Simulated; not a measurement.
# From PBE to G0W0: SbAs (honeycomb multilayer), part 2 of 2

Wanted: the fundamental gap of SbAs (honeycomb multilayer) with a many-body correction, and what it costs.

PBE, then G0W0 on it, plane waves, PAW. Known limits of the many-body steps: not at the basis limit; coarse mesh for a sheet; no spin-orbit coupling.

So far. Step 3 (The PBE band structure): The gap is indirect, with the least direct gap 0.43 eV higher.

**4. The quasiparticle correction**

G0W0 replaces the xc potential by the self-energy, built once from these orbitals. Only a window of levels is corrected, while the sums run over the empty bands that the input names. This step takes PAW set soft_1 files.

This step: G0W0 on PBE, plane waves, PAW; PAW set soft_1.

File input.yaml:

```yaml
crystal:
  lattice:
    - [3.8319398262, 0.0, 0.0]
    - [-1.9159699131, 3.3185572352, 0.0]
    - [0.0, 0.0, 37.0]
  atoms:
    - { symbol: As, position: [0.3333333333, 0.6666666667, 0.4474723202] }
    - { symbol: Sb, position: [0.6666666667, 0.3333333333, 0.4064877876] }
    - { symbol: As, position: [0.6666666667, 0.3333333333, 0.5935122124] }
    - { symbol: Sb, position: [0.3333333333, 0.6666666667, 0.5525328029] }
  periodic: [true, true, false]
kpoints:
  mp_grid: { grid: [6, 6, 1] }
hamiltonian:
  xc: pbe
  pseudopotentials: { kind: paw, paw: { folder: soft_1 } }
scf:
  occupations: { method: fixed }
  convergence: { dr2_threshold: 1.0e-10 }
gw:
  n_empty_bands: 559
  ecut_chi: 65.0
  qp_bands: [v2, c2]
  qp_kpoints: band_edges
  screening: { model: contour_deformation }
```

Command:

```sh
dft run input.yaml --threads 4 --pin off --max-ram 17510MiB --backend cpu --events-out ev --progress --plain --runs-dir out
```

Numbers of over 12 decimals in the logs are rounded to 6 here.

What it wrote:

```text
[...]
Crystal: 4 atoms, lattice volume = 470.511 Å³
Basis set: ecut = 420 eV, 9147 PW (Γ)
Bands: 36, of which v1, the nominal top of the filled ones, is band 30 counted from 1 (29 counted from 0)
Symmetry: 6 space group operations
[...]
k-points: 7 of 36 (time reversal used)
[...]
SCF iter  15: F=-22681.185622 eV  HF=-22681.185622 eV  |F-HF|=2.11e-10  |Δ(HF+E_count)|=  6.91e-11  Δρ=3.43e-8  dr2=2.20e-11  ethr=1.00e-12  ⟨swp⟩=16.0  Hψ=1313  notcnv=0
SCF 1 converged in 15 iterations: F = -22681.185622 eV  dr2 = 2.20e-11
[...]
G₀W₀ screening: q 1/7
[... further progress lines ...]
SCF converged after 15 iterations
Free energy (F): -22681.185622 eV
[...]
Internal energy: -22681.185622 eV  (E = F + TS)
E sigma→0 (E₀):  -22681.185622 eV
Fermi energy:    -4.972510 eV
[...]
--- Band table (eV; the first three rows and the last of 7) ---
  k-point 0: bands = [... 26 lower, -5.1841, -5.1627, -4.9725, -4.9725, -3.4259, -2.9185, -1.8657, -1.8657, ... 2 higher]
  k-point 1: bands = [... 26 lower, -6.1036, -5.7685, -5.5581, -5.0550, -3.1269, -2.7900, -1.5740 (-1.5740°), -1.3855 (-1.3855°), ... 2 higher]
  k-point 2: bands = [... 26 lower, -6.5629, -6.3536, -6.2529, -5.6005, -3.9214, -3.3262, -1.9004, -1.2488, ... 2 higher]
  k-point 6: bands = [... 26 lower, -7.5006, -7.1107, -6.9029, -6.5619, -3.7079, -3.1988, -1.6622, -1.5318, ... 2 higher]
  ° read free of the cell's end (the report's vacuum.weakly_bound_levels)
--- G₀W₀: contour deformation, 7 samples at zero and on the imaginary axis and 1 off it, 36 q-points, 559 empty bands' worth ---
  eigenvalues of the whole cell's RPA ε∞ on this k-mesh (on a slab, of 1 + 4πα/V) = 1.2288, 5.1885, 5.1885; static W/v taken at q = 0 is 0.372642
  gw.qp_kpoints: band_edges: 6 of 7 stored k-points solved, in 1 pass; an edge of the gap read off the rows below is read off those points alone
    valence top: of the k-points left out ik 5 came nearest to being solved in a further pass, in band 30 (counted from 1, as in the quasiparticle table): it holds the edge there only if its correction is more favourable than any solved in that band by at least 1.042 eV; those differ by 0.121 eV
    conduction bottom: of the k-points left out ik 5 came nearest to being solved in a further pass, in band 31 (counted from 1, as in the quasiparticle table): it holds the edge there only if its correction is more favourable than any solved in that band by at least 0.751 eV; those differ by 0.228 eV
    ik  band        ε_KS         Σx   Σc(E_QP)       V_xc       Z   E_QP_lin       E_QP  E_QP is
     0    29     -4.9725   -15.6636     0.9015   -14.4369  0.7301    -5.3005    -5.2977  root
     0    30     -4.9725   -15.6636     0.9015   -14.4369  0.7301    -5.3005    -5.2977  root
     0    31     -3.4259    -9.4110    -3.3005   -13.1632  0.7506    -2.9684    -2.9741  root
     0    32     -2.9185    -9.6439    -3.5200   -13.6602  0.7414    -2.4140    -2.4222  root
     1    29     -5.5581   -15.4726     1.0952   -14.0149  0.7247    -5.9247    -5.9205  root
     1    30     -5.0550   -14.0114     1.0057   -12.5697  0.7242    -5.4966    -5.4909  root
     1    31     -3.1269    -8.8138    -3.2978   -12.4969  0.7383    -2.7369    -2.7417  root
     1    32     -2.7900    -8.7585    -3.4098   -12.5695  0.7345    -2.3831    -2.3887  root
     2    29     -6.2529   -14.4456     1.4932   -12.4770  0.7083    -6.7392    -6.7283  root
     2    30     -5.6005   -14.5982     1.0712   -13.1345  0.7190    -5.9985    -5.9931  root
     2    31     -3.9214    -7.9297    -2.9615   -11.1387  0.7465    -3.6724    -3.6739  root
     2    32     -3.3262    -8.2917    -3.1293   -11.7176  0.7371    -3.0268    -3.0296  root
     3    29     -6.6623   -15.5067     1.6002   -13.4815  0.7107    -7.0945    -7.0873  root
     3    30     -6.3736   -14.3535     1.4144   -12.4931  0.7047    -6.8282    -6.8195  root
     3    31     -3.5215    -8.2835    -3.2154   -11.8013  0.7415    -3.2164    -3.2190  root
     3    32     -3.2024    -8.0926    -3.2270   -11.6054  0.7357    -2.9140    -2.9166  root
     4    29     -6.0008   -14.1391     1.4288   -12.2234  0.6991    -6.4926    -6.4877  root
     4    30     -5.1731   -14.6988     1.0345   -13.2617  0.7230    -5.5804    -5.5756  root
     4    31     -2.8813    -8.2119    -3.2020   -11.7165  0.7350    -2.5757    -2.5787  root
     4    32     -2.4084    -8.4854    -3.3986   -12.2461  0.7237    -2.0412    -2.0463  root
     6    29     -6.9029   -14.9523     1.7399   -12.7367  0.6937    -7.3855    -7.3786  root
     6    30     -6.5619   -14.9830     1.5490   -12.9947  0.7047    -7.0083    -7.0012  root
     6    31     -3.7079    -7.1414    -3.0446   -10.4093  0.7411    -3.4832    -3.4845  root
     6    32     -3.1988    -7.5360    -3.2071   -11.0259  0.7322    -2.9132    -2.9159  root
```

The job ended after 17 min (4 threads of Arm Neoverse N1, shared host; peak memory 7.1 GiB; 67 min of CPU time).

Numbers from this step:

| Item | Value |
| --- | --- |
| bands summed | 589 |
| plane waves in the screening matrix | 595 |
| q-points in the mesh | 36 |
| G0W0 gap on the mesh | 1.624 eV |
| k of the valence top | 0, 0, 0 |
| k of the conduction bottom | 0, 0.3333, 0 |
| starting gap on the mesh | 1.051 eV |
| Z at the valence top | 0.7301 |
| Z at the conduction bottom | 0.7465 |
| least direct G0W0 gap on the computed points | 2.319 eV |

The gap on the mesh goes from 1.05 eV to 1.62 eV, a correction of +0.57 eV. Between the two edge states, bare exchange in place of the xc potential would open the gap by 4.44 eV, and correlation takes back 3.86 eV.

Limits: finite bands, cutoff and mesh; coarse mesh for a sheet; no spin-orbit coupling. v1 is the top filled band, c1 the lowest empty one. The levels before and after the correction (eV, zero at the valence-band top of each column):

```
           conduction bottom  valence top
Kohn-Sham               1.05         0.00
     G0W0               1.62         0.00
```

```
                    level  occupation  energy (eV)
Kohn-Sham         Γ v2-v1           2        0.000
Kohn-Sham            Γ c1           0        1.547
Kohn-Sham            Γ c2           0        2.054
Kohn-Sham  (0 0.333 0) v2           2       -1.280
Kohn-Sham  (0 0.333 0) v1           2       -0.628
Kohn-Sham  (0 0.333 0) c1           0        1.051
Kohn-Sham  (0 0.333 0) c2           0        1.646
     G0W0         Γ v2-v1           2        0.000
     G0W0            Γ c1           0        2.324
     G0W0            Γ c2           0        2.875
     G0W0  (0 0.333 0) v2           2       -1.431
     G0W0  (0 0.333 0) v1           2       -0.695
     G0W0  (0 0.333 0) c1           0        1.624
     G0W0  (0 0.333 0) c2           0        2.268
```

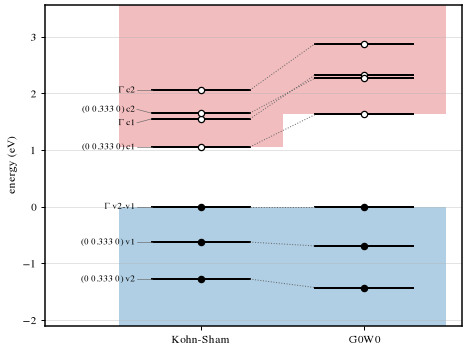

Levels before and after the correction. Shaded: valence and conduction bands. Filled marks are occupied levels, open marks empty ones.

How the two edges are built up, in eV (the quasiparticle level is the starting level plus Σx plus Σc less Vxc):

```
 run               edge  start      Σx     Σc     Vxc     Z     QP
G0W0        valence top  -4.97  -15.66   0.90  -14.44  0.73  -5.30
G0W0  conduction bottom  -3.92   -7.93  -2.96  -11.14  0.75  -3.67
```

**5. What spin-orbit coupling does to the gap**

The many-body steps leave out spin-orbit coupling, so its effect is taken from a two-component run, with twice the bands.

This step: DFT, PBE with spin-orbit coupling, plane waves, PAW; PAW set soft_1.

File input.yaml:

```yaml
crystal:
  lattice:
    - [3.8319398262, 0.0, 0.0]
    - [-1.9159699131, 3.3185572352, 0.0]
    - [0.0, 0.0, 37.0]
  atoms:
    - { symbol: As, position: [0.3333333333, 0.6666666667, 0.4474723202] }
    - { symbol: Sb, position: [0.6666666667, 0.3333333333, 0.4064877876] }
    - { symbol: As, position: [0.6666666667, 0.3333333333, 0.5935122124] }
    - { symbol: Sb, position: [0.3333333333, 0.6666666667, 0.5525328029] }
  periodic: [true, true, false]
kpoints:
  mp_grid: { grid: [6, 6, 1] }
  band_path:
    path:
      - [0.0, 0.0, 0.0]
      - [0.5, 0.0, 0.0]
      - [0.3333333333, 0.3333333333, 0.0]
      - [0.0, 0.3333333333, 0.0]
      - [0.25, 0.0, 0.0]
    npoints: 1
hamiltonian:
  xc: pbe
  pseudopotentials: { kind: paw_fr, paw: { folder: soft_1 } }
scf:
  occupations: { method: fermi_dirac, width: 0.02 }
  n_extra_bands: 10
magnetization:
  noncollinear: true
  spin_orbit: true
output:
  eigenvalues: true
  forces: true
  stress: true
```

What it wrote:

```text
[...]
non-collinear run that drives no moment, with spin-orbit: no starting moment large enough to seed its density (crystal.atoms[].spin), no starting occupations that ask for one, no magnetisation constraint and no magnetic field, so the semilocal B_xc is pinned to zero
Crystal: 4 atoms, lattice volume = 470.511 Å³
Basis set: ecut = 420 eV, 9147 PW (Γ), exchange–correlation on 54×54×500 points (8 copies of the dense FFT grid, shifted against one another)
Bands: 70, of which v1, the nominal top of the filled ones, is band 60 counted from 1 (59 counted from 0)
Symmetry: 6 space group operations + 6 with time reversal
[...]
k-points: 7 of 36 (time reversal used)
Projection manifold: j_resolved (fully-relativistic pseudo-atomic orbitals)
[...]
SCF iter   1: F=—  HF=-22686.467186 eV  |F-HF|=—  |Δ(HF+E_count)|=         —  Δρ=1.24e-2  dr2=1.50e0  dr2_m=0.00e0 (ungated)  ethr=2.43e-3  |M|=0.00e0 ∫|m|=0.00e0 μB  |m|>n=0.0e0 m-floor=0.0e0 τ_xc=0.0e0  β_m=0.30  ⟨swp⟩=1.3  Hψ=3159  notcnv=0
[...]
spin=Noncollinear: Resta preconditioning applied to the charge; magnetization (m_x, m_y, m_z) channels mix plain (no charge-response kernel on spin).
SCF iter   2: F=—  HF=-22686.333322 eV  |F-HF|=—  |Δ(HF+E_count)|=   1.34e-1  Δρ=8.08e-3  dr2=6.48e-1  dr2_m=0.00e0 (ungated)  ethr=2.43e-3  |M|=0.00e0 ∫|m|=0.00e0 μB  |m|>n=0.0e0 m-floor=0.0e0 τ_xc=0.0e0  β_m=0.30  ⟨swp⟩=3.6  Hψ=1257  notcnv=0  defer=22
[...]
SCF iter  10: F=-22686.255880 eV  HF=-22686.255880 eV  |F-HF|=1.81e-8  |Δ(HF+E_count)|=   5.62e-7  Δρ=1.54e-6  dr2=1.49e-8  dr2_m=0.00e0 (ungated)  ethr=1.67e-10  |M|=0.00e0 ∫|m|=0.00e0 μB  |m|>n=0.0e0 m-floor=0.0e0 τ_xc=0.0e0  ⟨swp⟩=17.1  Hψ=3044  notcnv=0
SCF 1 converged in 10 iterations: F = -22686.255880 eV  dr2 = 1.49e-8
[...]
SCF converged after 10 iterations
Magnetization: |M| = 0.0000 μB,  M = (+0.0000, +0.0000, +0.0000) μB
Absolute magnetization: 0.0000 μB (∫|m|)
  site 0: m = (+0.0000, +0.0000, +0.0000) μB, |m| = 0.0000 μB  (R = 1.11 Å)
  site 1: m = (+0.0000, +0.0000, +0.0000) μB, |m| = 0.0000 μB  (R = 1.11 Å)
  site 2: m = (+0.0000, +0.0000, +0.0000) μB, |m| = 0.0000 μB  (R = 1.11 Å)
  site 3: m = (+0.0000, +0.0000, +0.0000) μB, |m| = 0.0000 μB  (R = 1.11 Å)
Free energy (F): -22686.255880 eV
[...]
Internal energy: -22686.255880 eV  (E = F + TS)
E sigma→0 (E₀):  -22686.255880 eV
Fermi energy:    -4.385939 eV
[...]
--- Forces (eV/Å), atoms counted from 1 ---
  atom   1  As     0.00000000     0.00000000    -0.04986942
  atom   2  Sb     0.00000000     0.00000000    -0.06756966
  atom   3  As     0.00000000     0.00000000     0.05166053
  atom   4  Sb     0.00000000     0.00000000     0.06577733
  max |Σ_I F_I| component: 1.23e-6 eV/Å
--- 2D stress c σ (N/m, compression-positive) ---
        1.435097       0.000000       0.000000
        0.000000       1.435097       0.000000
        0.000000       0.000000       0.000000
  P = ½ c Tr σ = 1.4351 N/m
--- Band table (eV; the first three rows and the last of 7) ---
  k-point 0: bands = [... 56 lower, -4.9709, -4.9709, -4.8032, -4.8032, -3.4441, -3.4441, -2.9622, -2.9622, ... 6 higher]
  k-point 1: bands = [... 56 lower, -5.5596, -5.5586, -5.0443, -5.0007, -3.1569, -3.1260, -2.8327, -2.7919, ... 6 higher]
  k-point 2: bands = [... 56 lower, -6.1890, -6.1621, -5.6188, -5.5419, -3.9455, -3.8894, -3.3650, -3.2917, ... 6 higher]
  k-point 6: bands = [... 56 lower, -6.9505, -6.8547, -6.6021, -6.5106, -3.7282, -3.6827, -3.2188, -3.1769, ... 6 higher]
  ° read free of the cell's end (the report's vacuum.weakly_bound_levels)
```

The job ended after 53 s (4 threads; peak memory 2.5 GiB).

Numbers from this step:

| Quantity | Value |
| --- | --- |
| gap | 0.8578 eV |
| valence top at | Γ |
| conduction bottom at | k = (0.000, 0.333, 0.000) |
| least direct gap | 1.359 eV |
| cell height | 37 Å |
| thickness between outer atoms | 6.920 Å |
| ionisation potential (top face) | 5.069 eV |
| electron affinity (top face) | 4.211 eV |

The gap stands −0.19 eV against PBE.

With spin-orbit coupling the PBE gap goes from 1.051 eV to 0.858 eV, a change of −0.193 eV, read at the same corners and edge points and on the mesh. Added to the G0W0 gap, 1.624 eV, it gives 1.430 eV.

**6. Results**

| Property | Result |
| --- | --- |
| PBE gap | 1.05 eV, indirect |
| G0W0 gap on the mesh | 1.62 eV, from k = Γ to k = (0.000, 0.333, 0.000) |
| with the spin-orbit change | 1.43 eV |
| GW settings | 6×6×1 mesh, 559 empty bands, screening to 65 eV, PAW set soft_1 files |
| known limits | not at the basis limit; coarse mesh for a sheet |

In words: G0W0 changes the gap by +0.57 eV, from 1.05 eV to 1.62 eV on the mesh: the valence edge shifts by −0.33 eV and the conduction edge by +0.25 eV on the run's own scale; in a sheet such absolute shifts are far from their band limit. Z is 0.73 and 0.75 at the edges, as usual for well-defined quasiparticles. The GW step took 17 min, about 61 times the 17 s of the PBE step. The run is at finite bands, cutoff and mesh; with a second rung (260 bands and 36 eV gave 1.46 eV, 589 bands and 65 eV 1.62 eV), a line in one over the bands estimates the limit at 1.76 eV on this mesh. The mesh in the plane is coarse for a sheet; gap and any exciton binding can still move on denser ones.

[Paths, hosts, dates, memory and timing lines, banners, echoed tables and standing remarks are left out of the program output.]

[Logs are printed without paths, hosts, clocks, repeated set-up lines and the standing remarks that a program may print on its own settings, such as how far it seeks lower states.]

[Runs of the session that timed out or met a known fault of the program may be left out.]

[Cells called generated may have been cut or substituted from an entry of the Crystallography Open Database or the Materials Project.]

[Hosts, paths, dates, database ids (printed as entryN), source tags and the programs' standing remarks are cut or masked in the printed files.]
